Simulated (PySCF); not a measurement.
C6H14O2Si

```yaml
atoms:
  - { symbol: C, position_ang: [-0.4618, 0.4440, 0.5470] }
  - { symbol: C, position_ang: [-0.7544, -0.8386, -0.2348] }
  - { symbol: C, position_ang: [-2.0638, -0.6750, -1.0088] }
  - { symbol: C, position_ang: [-0.8763, -2.0180, 0.7314] }
  - { symbol: C, position_ang: [0.3665, -1.1027, -1.2713] }
  - { symbol: C, position_ang: [1.7380, -1.1427, -0.6632] }
  - { symbol: O, position_ang: [2.2033, -2.0757, -0.0511] }
  - { symbol: O, position_ang: [2.4323, -0.0085, -0.8212] }
  - { symbol: Si, position_ang: [3.9676, 0.0435, -0.0450] }
  - { symbol: H, position_ang: [-1.2957, 0.6758, 1.2276] }
  - { symbol: H, position_ang: [0.4474, 0.3480, 1.1609] }
  - { symbol: H, position_ang: [-0.3227, 1.3038, -0.1267] }
  - { symbol: H, position_ang: [-2.2894, -1.5740, -1.6039] }
  - { symbol: H, position_ang: [-2.0184, 0.1847, -1.6960] }
  - { symbol: H, position_ang: [-2.9048, -0.5102, -0.3172] }
  - { symbol: H, position_ang: [0.0630, -2.1957, 1.2743] }
  - { symbol: H, position_ang: [-1.6723, -1.8269, 1.4682] }
  - { symbol: H, position_ang: [-1.1286, -2.9454, 0.1935] }
  - { symbol: H, position_ang: [0.3452, -0.3172, -2.0399] }
  - { symbol: H, position_ang: [0.1861, -2.0752, -1.7538] }
  - { symbol: H, position_ang: [4.4510, 1.4108, -0.3738] }
  - { symbol: H, position_ang: [4.8831, -0.9802, -0.6122] }
  - { symbol: H, position_ang: [3.8034, -0.1062, 1.4251] }
```

Geometry: PBE0-D3(BJ)/def2-SVP.

Computed with CAM-B3LYP/def2-SVPD, SCF density, gas phase in PySCF.

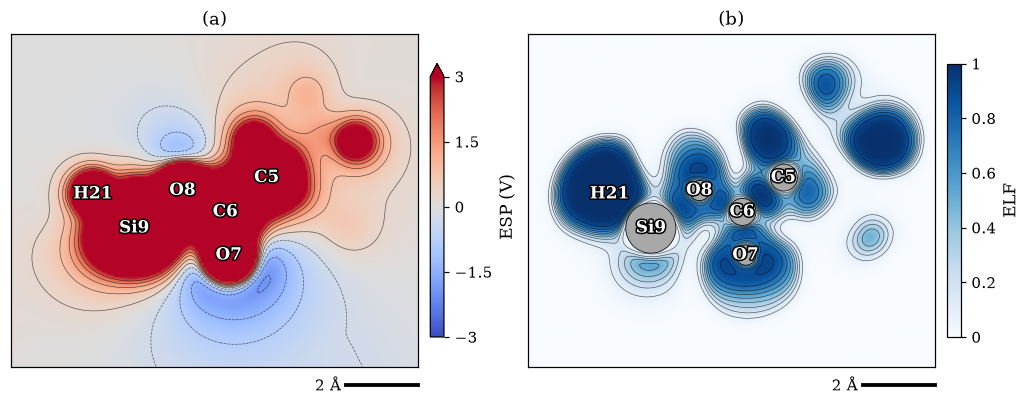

Figure 1. (a) molecular electrostatic potential; (b) ELF on the plane of atoms C5, C6 and O8. Grey discs cover the atomic cores in the ELF map.

### Read the bonding off the picture.

Atoms in the plane: C, O, Si and H. C–O (1.21 Å): the ELF peaks at about 0.85 between the atoms; a short, multiple covalent bond. C–C (1.50 Å): the ELF peaks at about 1 between the atoms, as expected for a covalent bond. Si–O (1.72 Å): the ELF peaks at about 0.90 between the atoms; a shared but strongly polarised pair. C–O (1.34 Å): the ELF peaks at about 0.90 between the atoms (a shared but strongly polarised pair). Si–H (1.49 Å): the ELF climbs to about 1 towards the hydrogen, as it does in any bond to H. The ELF also peaks beside O7 and O8, away from the bonds: lone-pair regions. In this plane, outside the dense part of the molecule, the potential is most negative (−2.0 V) near O7.

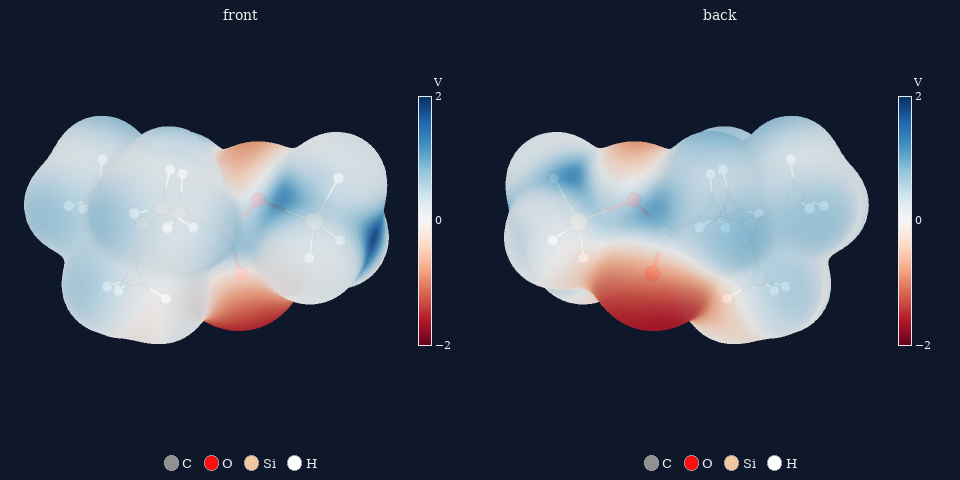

Figure 2. The electrostatic potential painted on the density surface at 0.002 e/bohr³, seen from the front and from behind; red is negative and blue positive.

### Which sites attract a positive test charge, and which a negative one?

A positive charge is drawn to the negative regions and a negative charge to the positive ones. The most negative region (about −1.6 V, or −37 kcal/mol for a unit charge) lies over O7, the most positive (about +1.6 V, or +37 kcal/mol for a unit charge) over Si9. O7 is a likely acceptor of a hydrogen bond.

### How polar is the molecule by this calculation?

Its dipole moment is 1.70 D.

Time and hardware: the TDDFT CAM-B3LYP/def2-SVPD run behind this (23 atoms in its input) needed 9.7 min of wall time on one thread of Arm Neoverse V2, with a peak memory of 1.7 GiB. The host was shared with other jobs.
